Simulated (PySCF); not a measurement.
**HBr: a changed input and its effect**

System: HBr.
Method of run A: RKS PBE0-D4/def2-TZVPP, density fitting (PySCF 2.14.0).

The geometry comes from this level: PBE0-D4/def2-TZVP. Text and figures count atoms from 1; the logs count them from 0 in places.

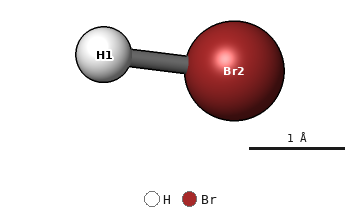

**Figure 1.** The input geometry (ball-and-stick view, seen at a tilt; atoms are numbered from 1 in the order of the input). Bond lengths as drawn: Br–H 1.42 Å.

**Input, run A**
```python
import json, numpy as np
from pyscf import gto, scf, dft, mp, cc
EV, BOHR = 27.211386245988, 0.529177210903
mol = gto.M(atom="""
H 1.088670 0.436239 -1.964833
Br 0.461643 -0.775786 -1.569953
""", basis="def2-tzvpp", charge=0, spin=0, max_memory=7225, verbose=0)
def mean_field(mol, dm=None):
    mf = dft.RKS(mol, xc="pbe0").density_fit()
    mf.conv_tol = 1e-9; mf.grids.level = 4
    mf.kernel(dm0=dm)
    if not mf.converged: mf = mf.newton().run(mf.mo_coeff, mf.mo_occ)
    assert mf.converged
    return mf
def d4(mol):
    from pyscf.dispersion.dftd4 import DFTD4Dispersion
    real = gto.M(atom=[(mol.atom_pure_symbol(i), mol.atom_coord(i)) for i in range(2)], unit='B', charge=mol.charge, spin=None, basis='def2-svp', verbose=0)
    r = DFTD4Dispersion(real, xc="pbe0", atm=True).get_dispersion(grad=True); return r["energy"], r["gradient"]
def energy_and_gradient(mol, dm=None):
    mf = mean_field(mol, dm); e, g = d4(mol)
    return mf, (mf.e_tot + e) * EV, (mf.nuc_grad_method().kernel()[:2] + g) * EV / BOHR
out = {}
mf = mean_field(mol); e = d4(mol)[0]
out.update(energy=(mf.e_tot + e) * EV, converged=True, dispersion=e * EV)
out['s2'] = mf.spin_square()[0]; out['nelec'] = mol.nelec
print(f"Total energy {out['energy']:.6f} eV, <S^2> {out['s2']:.4f}")
json.dump(out, open("out.json", "w"), default=float)
```

Command:
```bash
OMP_NUM_THREADS=4 python run.py
```

Hardware: 4 threads of Oxide Virtual Turin-like, 27 GiB of memory available, shared host.

**Output (run A)**
```
Total energy -70054.601032 eV, <S^2> 0.0000
```

The input of run B differs as follows (lines with − go, lines with + come):
```diff
-    mf = dft.RKS(mol, xc="pbe0").density_fit()
+    mf = dft.RKS(mol, xc="pbe").density_fit()
-    r = DFTD4Dispersion(real, xc="pbe0", atm=True).get_dispersion(grad=True); return r["energy"], r["gradient"]
+    r = DFTD4Dispersion(real, xc="pbe", atm=True).get_dispersion(grad=True); return r["energy"], r["gradient"]
```

Predict how the results change.

The total energies belong to different models, so their difference says nothing on which is more stable or more accurate. The functional changes from PBE0 to PBE.

**Output (run B)**
```
Total energy -70052.144891 eV, <S^2> 0.0000
```

**The two runs side by side**

| quantity | run A | run B |
| --- | --- | --- |
| outcome | converged | converged |
| total energy (hartree) | −2574.459103 | −2574.368842 |
| basis functions | 62 | 62 |
| wall time (shared host) | 1.5 s | 1.8 s |
